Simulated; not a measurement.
SiH₅OF: several calculations on one system

## 1. Relaxation

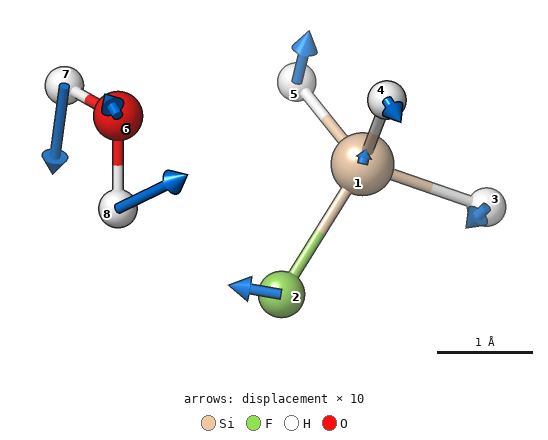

A relaxation of SiH₅OF. The starting structure is drawn; blue arrows show the displacements, magnified 10 times. The two geometries are superimposed by the best rigid fit.

The picture is a ball-and-stick view, seen at a tilt.

The run was meant to prepare an end point of a later path (reaction) calculation, from a guessed geometry; whether the relaxed structure still is that end point isn't judged here.

Theory: RKS PBE0-D4/cc-pVDZ. Set-up: no spin polarisation; force threshold 0.03 eV/Å; at most 50 steps.

> Describe the change and its energy.

Over 5 geometry steps the energy falls by 0.032 eV. Largest force component: 1.2 eV/Å at the start, 0.0029 eV/Å at the end. The atom that moves furthest after the best rigid fit is H7 (0.12 Å). By element the largest moves are H 0.12 Å, F 0.06 Å, O 0.04 Å, Si 0.02 Å. Near-neighbour distances that change, for instance: Si1–F2 1.628 → 1.666 Å, O6–H8 0.985 → 0.968 Å. Cost: 15 s on 1 thread of Arm Neoverse V2 (shared host), peak memory 0.14 GiB.

## 2. Relaxation

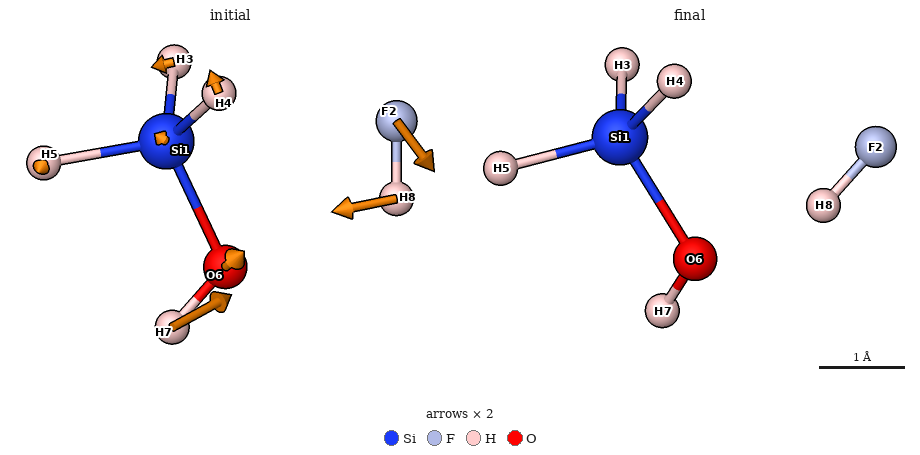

The structure of SiH5OF before (left) and after (right) a relaxation, at one scale. The orange arrows give the displacements, magnified 2 times.

A ball-and-stick model, seen at a tilt.

The run was meant to prepare an end point of a later path (reaction) calculation, from a guessed geometry; whether the relaxed structure still is that end point isn't judged here.

All numbers below come from RKS PBE0-D4/cc-pVDZ. (no spin polarisation; force threshold 0.03 eV/Å; at most 50 steps)

Describe what moved and what it gained.

Answer. Over 10 accepted moves (12 points after the start) the energy falls by 16.4 kJ/mol. Largest force component: 0.37 eV/Å at the start, 0.015 eV/Å at the end. The line search rejected the trial steps at points 3, 7 of the run, counted from 0. The largest move after the best rigid fit is that of H7, 0.51 Å. Largest moves by element: H 0.51 Å, F 0.40 Å, O 0.24 Å, Si 0.10 Å. Some distances before and after: Si1–O6 1.692 → 1.716 Å, F2–H8 0.926 → 0.942 Å, Si1–H5 1.505 → 1.498 Å, Si1–H3 1.489 → 1.494 Å. Among the angles between lasting bonds that change: H4–Si1–O6 110.1° → 105.2°, H4–Si1–H5 108.7° → 111.0°. Among other motions, groups turn about Si1–O6 by about 40°.

Limits of the set-up: the start holds two separate molecules, 2.2 Å apart at their closest, whose relative position is a soft coordinate.

## 3. Path

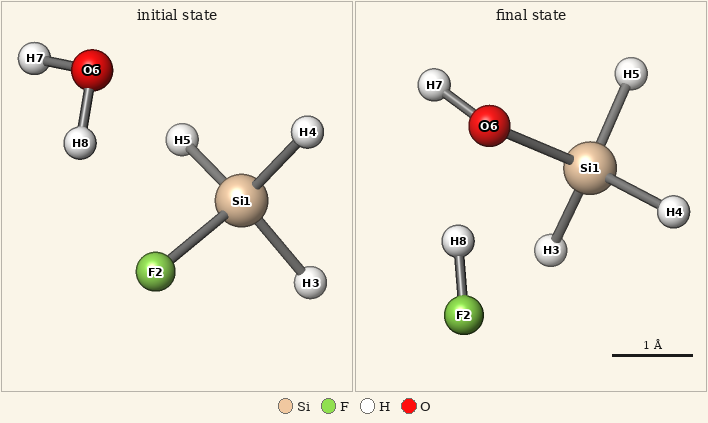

The two relaxed end points of a path for SiH$_{5}$OF. A ball-and-stick model, seen from a free direction.

These are results of RKS PBE0-D4/cc-pVDZ, not measurements.

Set-up: 9 movable images; climbing image; force threshold 0.05 eV/Å; iteration limit 60.

Start:
```xyz
8

Si    0.2882    0.0362   -0.1297
F     0.1647   -0.1027    1.5257
H     1.7618    0.0111   -0.3962
H    -0.2881    1.3343   -0.5728
H    -0.3452   -1.1498   -0.7748
O    -2.4405    0.0497    0.8167
H    -2.7106   -0.8761    0.7673
H    -1.8813    0.0676    1.6071
```

End:
```xyz
8

Si   -0.3015   -0.1160   -0.4641
F    -0.5194    0.8405    2.4922
H     0.9097   -0.7798    0.1069
H    -0.1336    1.3590   -0.5495
H    -0.5971   -0.7006   -1.8118
O    -1.6705   -0.3561    0.5423
H    -1.9953   -1.2643    0.5762
H    -1.1432    0.3875    1.9511
```

Q: What barrier does the band find between them, and by what path?

A: The energy climbs by 23.3 kcal/mol to image 5 and then falls by 17.0 kcal/mol, so the end point sits at +6.3 kcal/mol. Breaking: O6–H8 (0.97 → 1.11 at the top → 1.68 Å), Si1–F2 (1.67 → 1.97 at the top → 3.11 Å). Forming: F2–H8 (2.05 → 1.26 at the top → 0.94 Å), Si1–O6 (2.89 → 1.89 at the top → 1.72 Å). The band converged in 16 iterations, with a climbing image at the top. At the top, the vibrational analysis gives one imaginary mode (571i cm⁻¹), as a transition state must have.

Energies of the converged images:

```csv
image,path (Å),E (kcal/mol)
0,0.00,0.0
1,0.57,0.8
2,1.14,2.6
3,1.71,9.2
4,2.28,16.8
5,2.85,23.3
6,3.12,18.9
7,3.39,12.1
8,3.66,7.9
9,3.92,6.5
10,4.19,6.3
```

The geometry at the top of the path:

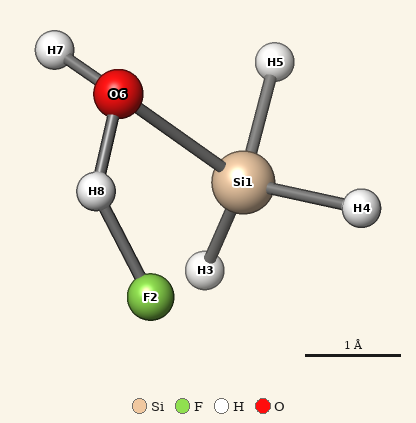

Cost: 5.1 min on 1 thread of Arm Neoverse V2, on a shared host, peak memory 0.13 GiB.
